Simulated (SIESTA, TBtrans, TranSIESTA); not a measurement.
# Green-function transport: ethenedithiolate between two Cu chains, part 4 of 5

Aim: the current through ethenedithiolate between two Cu chains as the bias grows, with the potential solved under bias. The current runs along the third cell vector; the first and last atoms are layers of the leads.

SIESTA 5.4.2, TranSIESTA 5.4.2 and TBtrans 5.4.2; PBE, numerical atomic orbitals (SZP), PseudoDojo norm-conserving files converted to PSML; Green functions with half-infinite leads (the session's first sound run).

So far, transmission at the Fermi level: step 4 (transmission at zero bias) 0.0109; step 6 (bias -0.3 V) 0.0135. Also open channels of the lead: step 4 1.000.

In doubt: a PseudoDojo file used here is known to give poor structures and forces, which bears on pressures, cells, forces and phonons.

### Step 8. Transmission and current under bias, bias -0.6 V

This step: PBE, numerical atomic orbitals (SZP), PseudoDojo norm-conserving files converted to PSML; open system by non-equilibrium Green functions (TBtrans 5.4.2).

Input file TBT.fdf:

```
TS.Voltage -0.6 eV
%block TBT.k
  1 0 0 0.0
  0 1 0 0.0
  0 0 1 0.0
%endblock TBT.k
%block TBT.Contour.line
  from -2.0125 eV to 2.0125 eV
  delta 0.025 eV
  method mid-rule
%endblock TBT.Contour.line
TBT.T.Bulk true
TBT.DOS.Gf true
TBT.T.Eig 3
TBT.Elecs.Eta 0.0001 eV
TBT.DOS.A true
TBT.Current.Orb true
%include DEV.fdf
```

Started as:

```bash
$ OMP_NUM_THREADS=1 mpirun -n 2 tbtrans TBT.fdf > main.tbt-0.6.out
```

Log:

```text
[set-up: chosen lines alone; mixer, timer, moment and ruler lines and repeats of a warning are left out throughout]
                           *  WELCOME TO TBtrans  *
reinit: Reading from file TBT.fdf
reinit: System Label: DEV
tbt: Number of transport k-points = 1
tbt: Electronic temperature (reference)             =  300.0000 K
tbt: Voltage                                        =   -0.6000 Volts
tbt:           >> Electrodes <<
tbt: >> Left
tbt:   Chemical shift                               =   -0.300000 eV
tbt:   Electronic temperature                       =  300.000000 K
[...]
tbt:   Electronic temperature                       =  300.000000 K
tbt:   Electrode self-energy imaginary Eta          =  0.1000E-03 eV
ts:              >> TBtrans contour <<
 Left principal cell is perfect!
 Right principal cell is perfect!
Region (10): [A]-device
  [ 5 -- 14 ]
  [ 1 -- 4 ]
  [ 5 -- 6 ]
  [ 15 -- 18 ]
  [ 13 -- 14 ]
Region (4): [TRI] device region
tbt: [memory] sum of electrode and sparse: 604.219 kB
tbt: Estimated file size of DEV.TBT.nc: 3.821 MB
[...]
Currents (ensure entire Fermi function window):
Left -> Right, V [V] / I [A]: -.600000     V / -.469577E-06 A
Left -> Right, V [V] / P [W]: -.600000     V / -.708926E-07 W
```

Run time: 2 s. Hardware: 2 MPI ranks of Arm Neoverse V2, shared host; peak memory 0.22 GiB.

One spin; bias -0.6 V. Table of transmission by energy, zero at the mean Fermi level:

| energy (eV) | transmission |
| --- | --- |
| -2.000 | 0.414 |
| -1.875 | 0.472 |
| -1.800 | 0.434 |
| -1.600 | 0.291 |
| -1.400 | 0.202 |
| -1.200 | 1.01 |
| -1.000 | 1.04 |
| -0.875 | 1.29 |
| -0.800 | 0.354 |
| -0.600 | 1.08 |
| -0.450 | 0.441 |
| -0.400 | 0.410 |
| -0.200 | 0.0221 |
| 0.000 | 0.0123 |
| 0.200 | 0.00931 |
| 0.400 | 0.00343 |
| 0.600 | 0.00185 |
| 0.800 | 0.00114 |
| 1.000 | 7.3e-4 |
| 1.200 | 4.7e-4 |
| 1.400 | 2.9e-4 |
| 1.600 | 1.6e-4 |
| 1.800 | 8.1e-5 |
| 2.000 | 2.8e-5 |

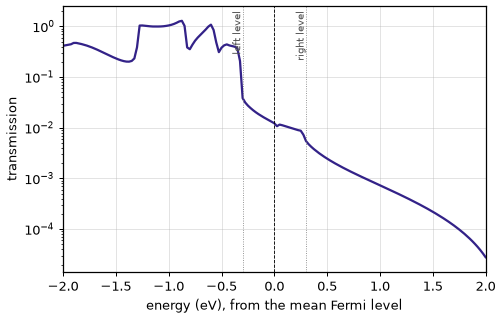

Transmission, plotted against energy.

The current is -0.939 μA for both spins, so I/V is 0.0202 G0. TBtrans prints one spin, half of that.

### Step 9. Self-consistent junction under bias, bias -0.9 V

This step: PBE, numerical atomic orbitals (SZP), PseudoDojo norm-conserving files converted to PSML; open system by non-equilibrium Green functions (TranSIESTA 5.4.2).

The bias moves on to -0.9 V from the last converged density.

Input file DEV.fdf:

```
SystemLabel DEV
NumberOfAtoms 18
NumberOfSpecies 4
%block ChemicalSpeciesLabel
  1 29 Cu
  2 16 S
  3 1 H
  4 6 C
%endblock ChemicalSpeciesLabel
LatticeConstant 1.0 Ang
%block LatticeVectors
  9.394686 0.000000 0.000000
  0.000000 9.000000 0.000000
  0.000000 0.000000 33.055357
%endblock LatticeVectors
AtomicCoordinatesFormat Ang
%block AtomicCoordinatesAndAtomicSpecies
  4.697343 4.500000 1.150000 1
  4.697343 4.500000 3.450000 1
  4.697343 4.500000 5.750000 1
  4.697343 4.500000 8.050000 1
  4.697343 4.500000 10.350000 1
  4.697343 4.500000 12.650000 1
  3.579058 4.500004 14.671272 2
  6.144686 4.500004 15.992797 3
  4.056145 4.500004 16.335130 4
  5.338542 4.500003 16.720227 4
  3.250001 4.500004 17.062561 3
  5.815628 4.500004 18.384086 2
  4.697343 4.500000 20.405357 1
  4.697343 4.500000 22.705357 1
  4.697343 4.500000 25.005357 1
  4.697343 4.500000 27.305357 1
  4.697343 4.500000 29.605357 1
  4.697343 4.500000 31.905357 1
%endblock AtomicCoordinatesAndAtomicSpecies
XC.Functional GGA
XC.Authors PBE
PAO.BasisSize SZP
PAO.EnergyShift 0.01 Ry
PAO.SplitNorm 0.15
Mesh.Cutoff 300 Ry
ElectronicTemperature 300 K
Spin non-polarized
MaxSCFIterations 120
SCF.MustConverge true
SCF.DM.Tolerance 0.002
SCF.H.Tolerance 0.03 eV
TS.SCF.DM.Tolerance 0.0001
TS.SCF.H.Tolerance 3.675e-04 Ry
SCF.Mixer.Method Pulay
SCF.Mixer.Weight 0.1
SCF.Mixer.History 4
WriteMullikenPop 1
%block kgrid.MonkhorstPack
  1 0 0 0.0
  0 1 0 0.0
  0 0 5 0.0
%endblock kgrid.MonkhorstPack
%block TS.Elecs
  Left
  Right
%endblock TS.Elecs
%block TS.Elec.Left
  HS ELEC.TSHS
  DM-init bulk
  chemical-potential Left
  semi-inf-direction -A3
  electrode-position 1
  bulk true
  Eta 0.0001 eV
  Out-of-core true
  tbt.Out-of-core false
%endblock TS.Elec.Left
%block TS.Elec.Right
  HS ELEC.TSHS
  DM-init bulk
  chemical-potential Right
  semi-inf-direction +A3
  electrode-position end -1
  bulk true
  Eta 0.0001 eV
  Out-of-core true
  tbt.Out-of-core false
%endblock TS.Elec.Right
%block TS.ChemPots
  Left
  Right
%endblock TS.ChemPots
%block TS.ChemPot.Left
  mu V/2
  contour.eq
    begin
      C-Left
      T-Left
    end
%endblock TS.ChemPot.Left
%block TS.Contour.C-Left
  part circle
  from -130.0 eV + V/2 to -10 kT + V/2
  points 40
  method g-legendre
%endblock TS.Contour.C-Left
%block TS.Contour.T-Left
  part tail
  from prev to inf
  points 10
  method g-fermi
%endblock TS.Contour.T-Left
%block TS.ChemPot.Right
  mu -V/2
  contour.eq
    begin
      C-Right
      T-Right
    end
%endblock TS.ChemPot.Right
%block TS.Contour.C-Right
  part circle
  from -130.0 eV - V/2 to -10 kT - V/2
  points 40
  method g-legendre
%endblock TS.Contour.C-Right
%block TS.Contour.T-Right
  part tail
  from prev to inf
  points 10
  method g-fermi
%endblock TS.Contour.T-Right
TS.Elecs.Neglect.Principal true
TS.Contours.Eq.Pole 2.5 eV
%block TS.Contours.nEq
  neq
%endblock TS.Contours.nEq
%block TS.Contour.nEq.neq
  part line
  from -|V|/2 - 5 kT to |V|/2 + 5 kT
  delta 0.02 eV
  method mid-rule
%endblock TS.Contour.nEq.neq
SaveElectrostaticPotential true
DM.UseSaveDM true
SolutionMethod transiesta
TS.Voltage -0.9 eV
TS.SCF.dQ.Converge false
TS.Contours.nEq.Eta 0.005 eV
```

Started as:

```bash
$ OMP_NUM_THREADS=1 mpirun -n 2 siesta DEV.fdf > main.scf-0.9.out
```

Log:

```text
[...]
initatomlists: Number of atoms, orbitals, and projectors:     18   200   278
siesta: k-grid: Number of k-points = 3
ts: Voltage                                         =   -0.9000 Volts
Attempting to read DM, EDM from TSDE file... Succeeded...
InitMesh: MESH = 100 x 96 x 360 = 3456000
[...]
iscf     Eharris(eV)        E_KS(eV)     FreeEng(eV)     dDmax    Ef(eV) dHmax(eV)
[...]
ts-scf:   33   -74602.031990   -74602.033215   -74602.033215  0.001534 -3.045606  0.001790
ts-q:    97.537    75.644     0.422    75.644     0.425  0.282E-01
[...]
ts-q:    97.537    75.644     0.422    75.644     0.425  0.287E-01
ts-scf:   36   -74602.033733   -74602.033862   -74602.033862  0.000099 -3.045606  0.002783
[...]
SCF Convergence by DM+H criterion
max |DM_out - DM_in|         :     0.0000993495
max |H_out - H_in|      (eV) :     0.0027833515
     Q(TS) - Q(dev)          :     0.0287400264
SCF cycle converged after 36 iterations
Total charge                  [Q]  :    250.02874
Excess charge                [dQ]  :  2.87400E-02
siesta:         Total =  -62810.351408
siesta:         Fermi =      -3.045606
dhscf: Vacuum level (max, mean) =    1.961406    0.427137 eV
Job completed
```

Elapsed: 46 s, on 2 MPI ranks; peak memory 0.79 GiB.

Electrostatic, mean over the points within 1.5 Å of the atoms' projections. Table of potential energy less that at 0 V, bias -0.9 V by z:

| z (Å) | potential energy less that at 0 V, bias -0.9 V (eV) |
| --- | --- |
| 0.0 | -0.450 |
| 2.5 | -0.426 |
| 5.0 | -0.398 |
| 7.5 | -0.384 |
| 10.0 | -0.389 |
| 12.5 | -0.127 |
| 15.0 | 0.287 |
| 17.5 | 0.457 |
| 20.0 | 0.447 |
| 22.5 | 0.437 |
| 25.0 | 0.437 |
| 27.5 | 0.428 |
| 30.0 | 0.434 |
| 32.5 | 0.448 |

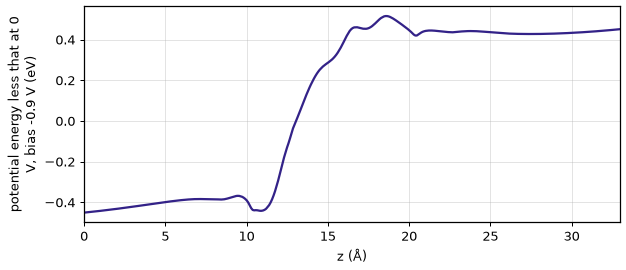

Potential energy less that at 0 V, bias -0.9 V against z.

The open region is not held to a fixed charge; it ends 0.029 electron over neutrality, which is small. The potential in the middle of the channel lies nearer to the level of the second (high z) lead than halfway; the runs don't show the cause.

### Step 10. The series together

The series side by side:

| bias (V) | excess charge of the open region (e) |
| --- | --- |
| -0.9 | 0.0287 |
| -0.6 | 0.0214 |
| -0.3 | 0.0143 |

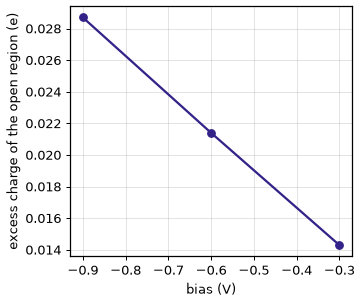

The series as plots.

The runs together. Table of potential energy less that at 0 V by z:

| z (Å) | -0.9 (eV) | -0.6 (eV) | -0.3 (eV) |
| --- | --- | --- | --- |
| 0 | -0.450 | -0.300 | -0.150 |
| 2 | -0.432 | -0.289 | -0.145 |
| 4 | -0.410 | -0.275 | -0.140 |
| 6 | -0.389 | -0.263 | -0.135 |
| 8 | -0.384 | -0.262 | -0.137 |
| 10 | -0.389 | -0.258 | -0.129 |
| 12 | -0.275 | -0.188 | -0.1000 |
| 14 | 0.186 | 0.138 | 0.0729 |
| 16 | 0.393 | 0.263 | 0.131 |
| 18 | 0.487 | 0.316 | 0.154 |
| 20 | 0.447 | 0.310 | 0.153 |
| 22 | 0.440 | 0.291 | 0.147 |
| 24 | 0.442 | 0.296 | 0.148 |
| 26 | 0.431 | 0.288 | 0.145 |
| 28 | 0.428 | 0.287 | 0.144 |
| 30 | 0.434 | 0.290 | 0.146 |
| 32 | 0.445 | 0.297 | 0.149 |

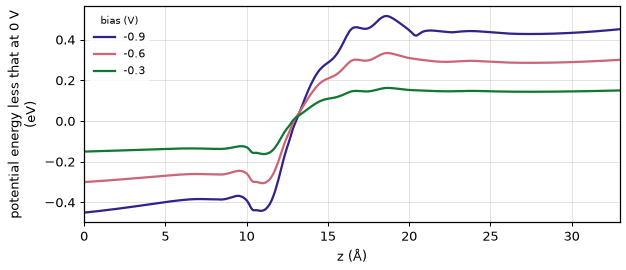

Potential energy less that at 0 V against z.

### Step 11. Transmission and current under bias, bias -0.9 V

This step: PBE, numerical atomic orbitals (SZP), PseudoDojo norm-conserving files converted to PSML; open system by non-equilibrium Green functions (TBtrans 5.4.2).

TBT.fdf, as its differences from that of step 8:

```diff
@@ -1,2 +1,2 @@
-TS.Voltage -0.6 eV
+TS.Voltage -0.9 eV
 %block TBT.k
```

Started as:

```bash
$ OMP_NUM_THREADS=1 mpirun -n 2 tbtrans TBT.fdf > main.tbt-0.9.out
```

Log:

```text
[set-up: chosen lines alone; mixer, timer, moment and ruler lines and repeats of a warning are left out throughout]
                           *  WELCOME TO TBtrans  *
reinit: Reading from file TBT.fdf
reinit: System Label: DEV
tbt: Number of transport k-points = 1
tbt: Electronic temperature (reference)             =  300.0000 K
tbt: Voltage                                        =   -0.9000 Volts
tbt:           >> Electrodes <<
tbt: >> Left
tbt:   Chemical shift                               =   -0.450000 eV
tbt:   Electronic temperature                       =  300.000000 K
[...]
tbt:   Electronic temperature                       =  300.000000 K
tbt:   Electrode self-energy imaginary Eta          =  0.1000E-03 eV
ts:              >> TBtrans contour <<
 Left principal cell is perfect!
 Right principal cell is perfect!
Region (10): [A]-device
  [ 5 -- 14 ]
  [ 1 -- 4 ]
  [ 5 -- 6 ]
  [ 15 -- 18 ]
  [ 13 -- 14 ]
Region (4): [TRI] device region
tbt: [memory] sum of electrode and sparse: 604.219 kB
tbt: Estimated file size of DEV.TBT.nc: 3.821 MB
[...]
Currents (ensure entire Fermi function window):
Left -> Right, V [V] / I [A]: -.900000     V / -.732865E-06 A
Left -> Right, V [V] / P [W]: -.900000     V / -.162907E-06 W
```

The job ended after 2 s (2 MPI ranks; peak memory 0.22 GiB).

One spin; bias -0.9 V. The transmission by energy, zero at the mean Fermi level:

| energy (eV) | transmission |
| --- | --- |
| -2.0000 | 0.394 |
| -1.7500 | 0.389 |
| -1.5000 | 0.273 |
| -1.2500 | 0.249 |
| -1.1750 | 0.467 |
| -1.0000 | 1.20 |
| -0.9500 | 1.32 |
| -0.7500 | 0.791 |
| -0.5500 | 1.40 |
| -0.5000 | 0.316 |
| -0.2500 | 0.0227 |
| 0.0000 | 0.0122 |
| 0.2500 | 0.00844 |
| 0.5000 | 0.00375 |
| 0.7500 | 0.00169 |
| 1.0000 | 9.2e-4 |
| 1.2500 | 5.2e-4 |
| 1.5000 | 2.8e-4 |
| 1.7500 | 1.3e-4 |
| 2.0000 | 3.6e-5 |

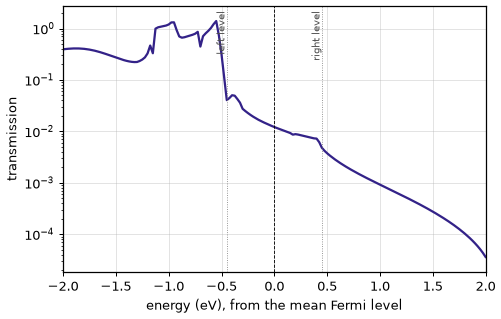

Transmission against energy.

The current is -1.47 μA for both spins, so I/V is 0.0210 G0. TBtrans prints one spin, half of that.

### Step 12. Side by side

Results by setting:

| bias (V) | current (A, both spins) |
| --- | --- |
| -0.9 | -1.47e-6 |
| -0.6 | -9.39e-7 |
| -0.3 | -5.43e-7 |

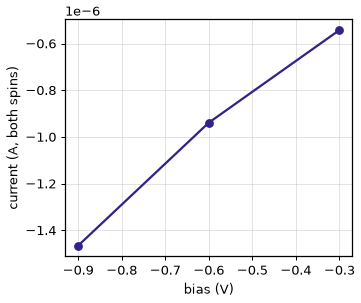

The series as plots.

The runs together. Transmission against energy, zero at the mean Fermi level:

| energy (eV) | -0.9 | -0.6 | -0.3 |
| --- | --- | --- | --- |
| -2.000 | 0.394 | 0.414 | 0.419 |
| -1.800 | 0.403 | 0.434 | 0.298 |
| -1.600 | 0.322 | 0.291 | 0.240 |
| -1.400 | 0.236 | 0.202 | 1.11 |
| -1.200 | 0.328 | 1.01 | 0.935 |
| -1.175 | 0.467 | 1.00 | 0.920 |
| -1.000 | 1.20 | 1.04 | 0.945 |
| -0.950 | 1.32 | 1.12 | 1.04 |
| -0.875 | 0.663 | 1.29 | 1.26 |
| -0.850 | 0.677 | 1.03 | 1.28 |
| -0.800 | 0.727 | 0.354 | 0.462 |
| -0.725 | 0.862 | 0.602 | 0.451 |
| -0.600 | 1.02 | 1.08 | 0.351 |
| -0.550 | 1.40 | 0.485 | 0.307 |
| -0.400 | 0.0504 | 0.410 | 0.367 |
| -0.200 | 0.0193 | 0.0221 | 0.292 |
| 0.000 | 0.0122 | 0.0123 | 0.0135 |
| 0.200 | 0.00884 | 0.00931 | 0.00504 |
| 0.400 | 0.00724 | 0.00343 | 0.00241 |
| 0.600 | 0.00261 | 0.00185 | 0.00142 |
| 0.800 | 0.00149 | 0.00114 | 9.0e-4 |
| 1.000 | 9.2e-4 | 7.3e-4 | 5.8e-4 |
| 1.200 | 5.8e-4 | 4.7e-4 | 3.7e-4 |
| 1.400 | 3.6e-4 | 2.9e-4 | 2.2e-4 |
| 1.600 | 2.1e-4 | 1.6e-4 | 1.2e-4 |
| 1.800 | 1.0e-4 | 8.1e-5 | 5.5e-5 |
| 2.000 | 3.6e-5 | 2.8e-5 | 1.6e-5 |

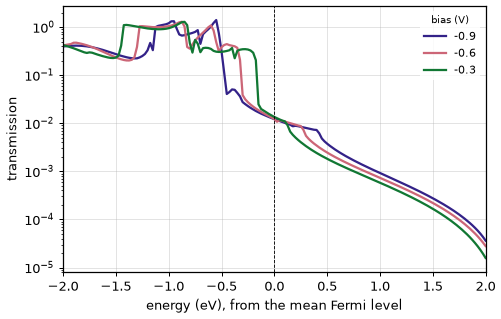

Transmission against energy.

### Step 13. Current against voltage

This step: PBE, numerical atomic orbitals (SZP), PseudoDojo norm-conserving files converted to PSML; open system by non-equilibrium Green functions (SIESTA post-processed).

The currents of all voltages are gathered, beside the estimate that a fixed zero-bias T(E) would give.

The current through one cell, both spins by bias:

| bias (V) | self-consistent (μA) | from the zero-bias transmission (μA) |
| --- | --- | --- |
| 0.000 | 0 | 0 |
| -0.300 | -0.543 | -3.98 |
| -0.600 | -0.939 | -8.50 |
| -0.900 | -1.47 | -12.3 |

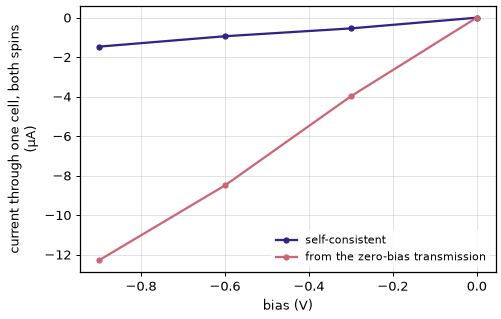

Current through one cell, both spins, plotted against bias.

### Step 14. The electrode run with other settings

This step: PBE, numerical atomic orbitals (SZP), PseudoDojo norm-conserving files converted to PSML; periodic bulk run (SIESTA 5.4.2).

System of this step: principal layer of the lead. The cell holds 4 atoms: 4 Cu. Cell: a = 9.395 Å, b = 9.000 Å, c = 9.200 Å, α = 90.0°, β = 90.0°, γ = 90.0°. Vacuum lies along a and b. The structure's axis is c.

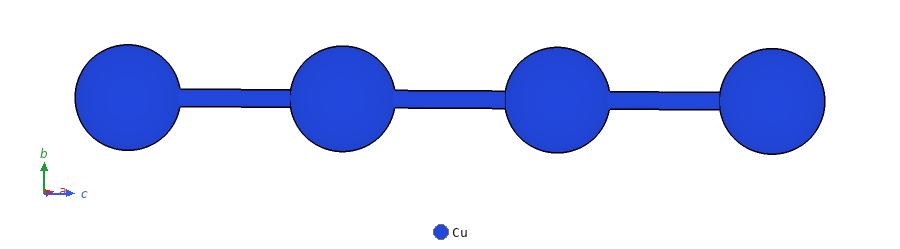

The cell of this step (copper blue).

Input file ELEC.fdf:

```
SystemLabel ELEC
NumberOfAtoms 4
NumberOfSpecies 4
%block ChemicalSpeciesLabel
  1 29 Cu
  2 16 S
  3 1 H
  4 6 C
%endblock ChemicalSpeciesLabel
LatticeConstant 1.0 Ang
%block LatticeVectors
  9.394686 0.000000 0.000000
  0.000000 9.000000 0.000000
  0.000000 0.000000 9.200000
%endblock LatticeVectors
AtomicCoordinatesFormat Ang
%block AtomicCoordinatesAndAtomicSpecies
  4.697343 4.500000 1.150000 1
  4.697343 4.500000 3.450000 1
  4.697343 4.500000 5.750000 1
  4.697343 4.500000 8.050000 1
%endblock AtomicCoordinatesAndAtomicSpecies
XC.Functional GGA
XC.Authors PBE
PAO.BasisSize SZP
PAO.EnergyShift 0.01 Ry
PAO.SplitNorm 0.15
Mesh.Cutoff 100 Ry
ElectronicTemperature 300 K
Spin non-polarized
MaxSCFIterations 200
SCF.MustConverge true
SCF.DM.Tolerance 0.0001
SCF.H.Tolerance 0.001 eV
SCF.Mixer.Method Pulay
SCF.Mixer.Weight 0.1
SCF.Mixer.History 10
WriteMullikenPop 1
%block kgrid.MonkhorstPack
  1 0 0 0.0
  0 1 0 0.0
  0 0 34 0.0
%endblock kgrid.MonkhorstPack
Diag.ParallelOverK true
TS.HS.Save true
TS.DE.Save true
```

Started as:

```bash
$ OMP_NUM_THREADS=1 mpirun -n 2 siesta ELEC.fdf > main.v0.lead.out
```

Log:

```text
[set-up: chosen lines alone; mixer, timer, moment and ruler lines and repeats of a warning are left out throughout]
                           *  WELCOME TO SIESTA  *
reinit: Reading from file ELEC.fdf
reinit: System Label: ELEC
Semicore shell(s) with  8 electrons included in the valence for Cu
%block PAO.Basis                 # Define Basis set
# WARNING: This information might be incomplete!
Cu                    5                    # Species label, number of l-shells
 n=3   0   1                         # n, l, Nzeta
   2.152
   1.000
 n=4   0   1                         # n, l, Nzeta
   6.292
   1.000
 n=3   1   1                         # n, l, Nzeta
   2.384
   1.000
 n=4   1   1                         # n, l, Nzeta
   6.292
   1.000
 n=3   2   1                         # n, l, Nzeta
   4.057
   1.000
S                     2                    # Species label, number of l-shells
 n=3   0   1                         # n, l, Nzeta
   4.449
   1.000
 n=3   1   1 P   1                   # n, l, Nzeta, Polarization, NzetaPol
   5.501
   1.000
H                     1                    # Species label, number of l-shells
 n=1   0   1 P   1                   # n, l, Nzeta, Polarization, NzetaPol
   5.233
   1.000
C                     2                    # Species label, number of l-shells
 n=2   0   1                         # n, l, Nzeta
   4.484
   1.000
 n=2   1   1 P   1                   # n, l, Nzeta, Polarization, NzetaPol
   5.436
   1.000
%endblock PAO.Basis
siesta: System type = chain
initatomlists: Number of atoms, orbitals, and projectors:      4    52    72
redata: Spin configuration                          = none
redata: Mesh Cutoff                                 =   100.0000 Ry
redata: Max. number of SCF Iter                     =      200
Total number of electrons:    76.000000
siesta: k-grid: Number of k-points = 18
Attempting to read DM from file... Failed...
InitMesh: MESH = 60 x 60 x 60 = 216000
InitMesh: Mesh cutoff (required, used) =   100.000   112.730 Ry
[...]
iscf     Eharris(eV)        E_KS(eV)     FreeEng(eV)     dDmax    Ef(eV) dHmax(eV)
   scf:    1   -20081.465911   -20444.709456   -20444.787229  1.034249  2.241510 53.467101
   scf:    2   -20678.971332   -20613.271308   -20613.309644  0.680666 -1.406854  9.780681
   scf:    3   -20620.190120   -20617.312731   -20617.354636  0.108311 -2.259841  4.581237
   scf:    4   -20616.691181   -20618.011184   -20618.021075  0.156172 -3.544999  2.636464
   scf:    5   -20618.345975   -20618.189709   -20618.208424  0.016157 -3.362887  1.886918
   scf:    6   -20618.397849   -20618.374757   -20618.407513  0.046561 -2.951967  0.089548
   scf:    7   -20618.375227   -20618.374999   -20618.407672  0.000438 -2.955431  0.071393
   scf:    8   -20618.375834   -20618.375642   -20618.407884  0.002971 -2.975608  0.034039
mix: Pulay -- inversion failed, > SVD [rank/size] 4 / 7
   scf:    9   -20618.375393   -20618.375541   -20618.407948  0.000813 -2.969209  0.000845
   scf:   10   -20618.375552   -20618.375546   -20618.407948  0.000028 -2.969339  0.001415
   scf:   11   -20618.375546   -20618.375546   -20618.407948  0.000027 -2.969267  0.001006
   scf:   12   -20618.375619   -20618.375584   -20618.407945  0.000163 -2.970705  0.008529
   scf:   13   -20618.375557   -20618.375571   -20618.407947  0.000087 -2.970054  0.005236
   scf:   14   -20618.375524   -20618.375548   -20618.407949  0.000119 -2.969133  0.000279
   scf:   15   -20618.375547   -20618.375548   -20618.407949  0.000012 -2.969093  0.000084
SCF Convergence by DM+H criterion
max |DM_out - DM_in|         :     0.0000120370
max |H_out - H_in|      (eV) :     0.0000835168
SCF cycle converged after 15 iterations
[...]
siesta: E_KS(eV) =           -20618.3755
[...]
Max    0.000000    constrained
[...]
siesta: Final energy (eV):
siesta:  Band Struct. =   -2769.646293
siesta:       Kinetic =    9549.359853
siesta:       Hartree =   17658.534398
siesta:         Edftu =       0.000000
siesta:       Eso     =       0.000000
siesta:    Ext. field =       0.000000
siesta:         Exch. =   -2421.558280
siesta:         Corr. =    -123.884900
siesta:     Bulk bias =       0.000000
siesta:   Exch.-corr. =   -2545.443180
siesta:  Ion-electron =  -45003.238881
siesta:       Ion-ion =    -277.587738
siesta:       Ekinion =       0.000000
siesta: D3 dispersion =       0.000000
siesta:         Total =  -20618.375548
siesta:         Fermi =      -2.969093
[...]
WARNING: BASIS_ENTHALPY and BASIS_HARRIS_ENTHALPY files are deprecated. They will be removed in future releases.
[...]
Mulliken Atomic Populations:
Atom #   charge [q] valence [e]  Species
     1    -0.000000   19.000000  Cu
     2     0.000000   19.000000  Cu
     3    -0.000000   19.000000  Cu
     4     0.000000   19.000000  Cu
--------------------
 Total    -0.000000
[...]
Job completed
Job completed
```

It took 3.1 s on 2 MPI ranks; peak memory 0.35 GiB.

The run finished with changed settings (mesh = 100, negf = false and bias = [0]); it serves as a test.

[end of part 4 of 5]

[Logs are printed without paths, hosts, clocks, repeated set-up lines and the standing remarks that a program may print on its own settings, such as how far it seeks lower states.]

[Hosts, paths, dates, database ids (printed as entryN), source tags and the programs' standing remarks are cut or masked in the printed files.]

[The hand estimate by Mott's formula is printed only where it lies within 25 % of the full integral.]
